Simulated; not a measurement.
# Ga₂S₃ and Ga₂Se₃ side by side

Ga₂S₃ and Ga₂Se₃ in single layers of one structure, both calculated with the PBE functional. They differ in one element alone, S and Se, which stand in one column of the periodic table. Each panel has its zero at its own valence-band top.

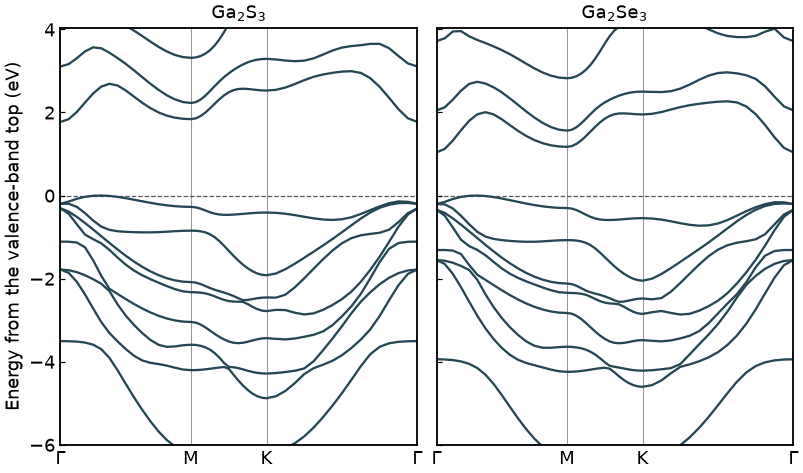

| compound | a (Å) | gap on the path (eV) | kind | valence top | conduction bottom |
| --- | --- | --- | --- | --- | --- |
| Ga₂S₃ | 3.60 | 1.77 | indirect | between Γ and M (about 31 % of the way from Γ) | Γ |
| Ga₂Se₃ | 3.79 | 1.04 | indirect | between Γ and M (about 31 % of the way from Γ) | Γ |

From Ga₂S₃ to Ga₂Se₃ the gap falls, from 1.77 to 1.04 eV. Both gaps are indirect on this path. Spin–orbit coupling is left out, which matters most for the heaviest of them.

Run times and hardware (SCF, bands and DOS, PBE-D3(BJ), 5 atoms, cutoff 420 eV), on shared hosts:

| formula | k-mesh | hardware | wall time |
| --- | --- | --- | --- |
| Ga2S3 | 18×18×1 | 2 threads of Arm Neoverse V1 | 27 s |
| Ga2Se3 | 12×12×1 | 4 threads of Arm Neoverse N1 | 54 s |
